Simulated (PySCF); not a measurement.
C4H11NOSi

```yaml
atoms:
  - { symbol: C, position_ang: [2.4564, 1.4738, 1.2879] }
  - { symbol: N, position_ang: [1.7627, 0.8451, 0.4617] }
  - { symbol: Si, position_ang: [0.9735, -0.6916, 0.4681] }
  - { symbol: C, position_ang: [-0.8736, -0.3144, 0.1511] }
  - { symbol: C, position_ang: [-1.6447, -1.6145, -0.0506] }
  - { symbol: C, position_ang: [-1.0838, 0.6077, -1.0557] }
  - { symbol: O, position_ang: [-0.5931, 1.9078, -0.8622] }
  - { symbol: H, position_ang: [2.7294, 1.1049, 2.2793] }
  - { symbol: H, position_ang: [2.8323, 2.4600, 1.0264] }
  - { symbol: H, position_ang: [1.5881, -1.3470, -0.6870] }
  - { symbol: H, position_ang: [1.0955, -1.5160, 1.6781] }
  - { symbol: H, position_ang: [-1.2957, 0.2019, 1.0204] }
  - { symbol: H, position_ang: [-2.7084, -1.4187, -0.1813] }
  - { symbol: H, position_ang: [-1.5228, -2.2744, 0.8051] }
  - { symbol: H, position_ang: [-1.2864, -2.1354, -0.9362] }
  - { symbol: H, position_ang: [-2.1560, 0.7271, -1.2465] }
  - { symbol: H, position_ang: [-0.6308, 0.1521, -1.9503] }
  - { symbol: H, position_ang: [0.3485, 1.8379, -0.6466] }
```

Geometry: GFN2-xTB.

The calculation used PySCF 2.14.0, CAM-B3LYP/def2-SVPD, SCF density, gas phase.

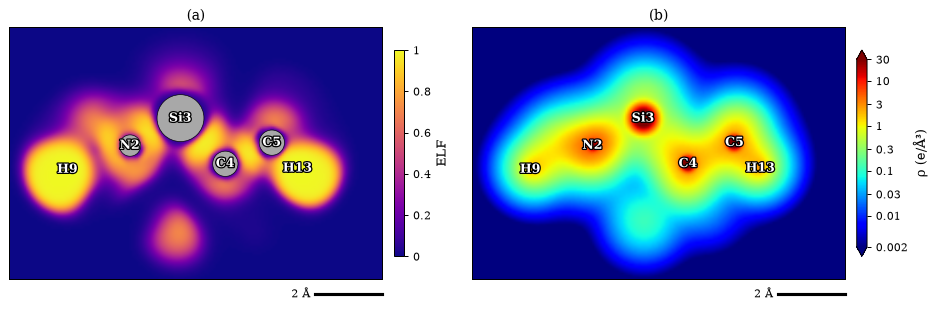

Figure 1. (a) ELF; (b) total electron density on the plane of atoms C4, C5 and H13. Grey discs cover the atomic cores in the ELF map.

**Interpret the plot.**

- The plane passes through N, Si, C and H nuclei.
- C–C (1.52 Å): ρ at the midpoint is about 1.6 e/Å³; the ELF peaks at about 0.95 between the atoms; a shared electron pair.
- Si–N (1.73 Å): ρ at the midpoint is about 1.1 e/Å³; the ELF peaks at about 0.95 between the atoms: a shared but strongly polarised pair.
- C–Si (1.91 Å): ρ is about 0.95 e/Å³ halfway; the ELF peaks at about 1 between the atoms, as expected for localised, covalent bonding.
- C–H (1.09 Å): ρ at the midpoint is about 2 e/Å³; the ELF climbs to about 1 towards the hydrogen, as it does in any bond to H; a covalent bond by its length.

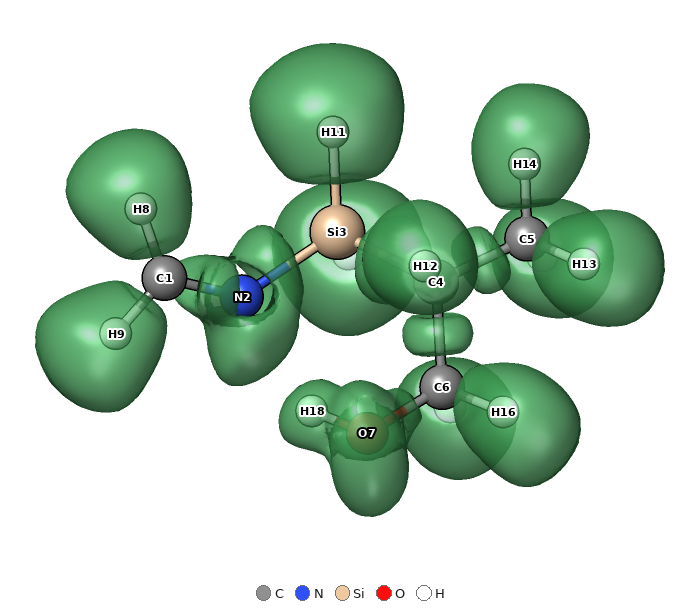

Figure 2. Isosurface of the electron localisation function at 0.75 (green), seen at a tilt. Core shells and regions of very low density are left out.

**Identify the bonds, lone pairs and shells in this picture.**

The ELF exceeds this value in two regions between bonded C–C atoms (shared pairs), one region between bonded C–Si atoms (shared pairs), ten regions around hydrogen nuclei, one region on N in which the atom's valence shell and bonds are merged and one joined region spread over several atoms (H, O), in which their bonds and any lone pairs are merged. Profiles from the grid: C–N (1.25 Å): the ELF peaks at about 0.90 between the atoms (a multiple bond). C–O (1.40 Å): the ELF peaks at about 0.90 between the atoms: a shared but strongly polarised pair.

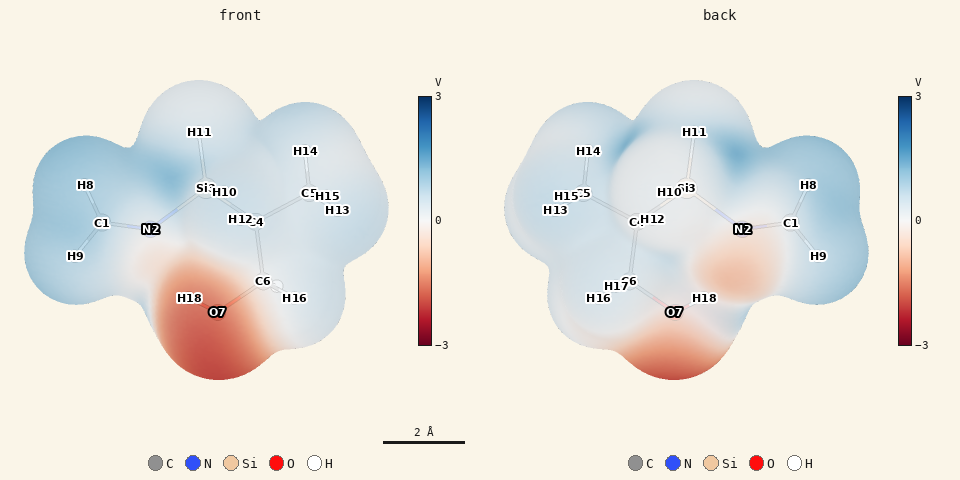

Figure 3. The electrostatic potential painted on the density surface at 0.002 e/bohr³, seen from the front and from behind; the colour scale runs from red (negative) to blue (positive).

**Where is the surface potential most negative and most positive?**

The most negative region (about −2.0 V) lies over O7, the most positive (about +1.2 V) over Si3. O7 is a likely acceptor of a hydrogen bond.

**What dipole moment does the calculation give?**

Its dipole moment is 2.79 D.

Time and hardware: the TDDFT CAM-B3LYP/def2-SVPD run behind this (18 atoms in its input) took 2 min on one thread of Arm Neoverse N1, with a peak memory of 1 GiB. The host was shared with other jobs.
